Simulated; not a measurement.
Input

```
crystal:
  periodic: [false, false, false]
  atoms:
    - {symbol: Si, position_ang: [-0.428077, -0.160060, -0.557503]}
    - {symbol: Si, position_ang: [-0.255858, 0.144061, 2.004428]}
    - {symbol: Si, position_ang: [1.170024, -1.872601, -0.620388]}
    - {symbol: Si, position_ang: [-2.604154, -1.024240, -0.580564]}
    - {symbol: C, position_ang: [-0.149578, 1.049671, -1.984896]}
    - {symbol: H, position_ang: [2.182886, 1.597422, 0.659541]}
    - {symbol: O, position_ang: [2.642135, 1.066512, -0.004736]}
    - {symbol: H, position_ang: [-0.064888, 1.192986, 0.594489]}
    - {symbol: O, position_ang: [0.415704, 1.918913, 1.536451]}
    - {symbol: H, position_ang: [1.002994, -0.166018, 2.721525]}
    - {symbol: H, position_ang: [-0.792562, -1.251860, 1.749906]}
    - {symbol: H, position_ang: [-1.366753, 0.725679, 2.804246]}
    - {symbol: H, position_ang: [0.524661, -3.182140, -0.919773]}
    - {symbol: H, position_ang: [1.883044, -2.005454, 0.677487]}
    - {symbol: H, position_ang: [2.158579, -1.587217, -1.694447]}
    - {symbol: H, position_ang: [-3.109128, -1.066091, -1.983457]}
    - {symbol: H, position_ang: [-3.535243, -0.170950, 0.210420]}
    - {symbol: H, position_ang: [-2.644346, -2.403109, -0.027266]}
    - {symbol: H, position_ang: [0.867239, 1.444311, -1.935276]}
    - {symbol: H, position_ang: [-0.277235, 0.534690, -2.940320]}
    - {symbol: H, position_ang: [-0.858023, 1.880815, -1.952079]}
    - {symbol: H, position_ang: [3.403123, 0.690906, 0.441975]}
    - {symbol: H, position_ang: [-0.164544, 2.643973, 1.800238]}
basis:
  gaussian: {orbitals: def2-TZVPP}
hamiltonian: {xc: pbe0, dispersion: d4}
output: {orbitals: {seedname: orbitals}}
```

Launched as:

```sh
dft run in.yaml --threads 4 --pin off --events-out ev --progress --plain --max-ram 66560MiB --backend cuda --devices 0, --max-vram 37GiB
```

A transition-state structure; geometry: PBE0-D4/def2-TZVP.

Theory: RKS PBE0-D4/def2-TZVPP.

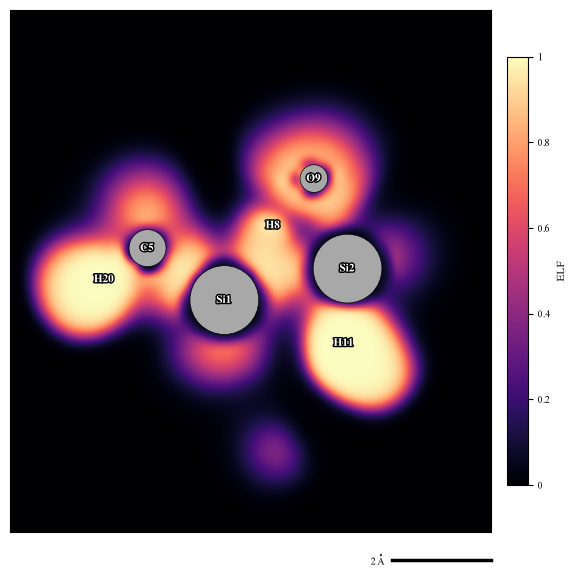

CH₉Si₃···H₄OSi···H₂O···H. Electron localisation function on the plane of atoms O9, Si2 and H11. Grey discs cover the atomic cores.

Q: Describe what can be read from this map.

A:
- The plane passes through Si, C, H and O nuclei.
- O9···H8 (1.28 Å): the ELF climbs to about 0.95 towards the hydrogen, whose own shell it is.
- C–Si (1.89 Å): the ELF peaks at about 0.95 between the atoms; a shared electron pair.
- Si–O (1.95 Å): the ELF peaks at about 0.90 in the valence shell of O, 0.6 Å from its nucleus, and is about 0.65 at the midpoint.
- C–H (1.09 Å): the ELF climbs to about 1 towards the hydrogen (a covalent bond by its length).

The PBE0-D4/def2-TZVPP run behind this (23 atoms in its input) took 8 s (wall time) on one NVIDIA H100 GPU, with 4 threads of AMD EPYC 7R13. The host and GPU were shared, so the time is rough. The program was a development build.
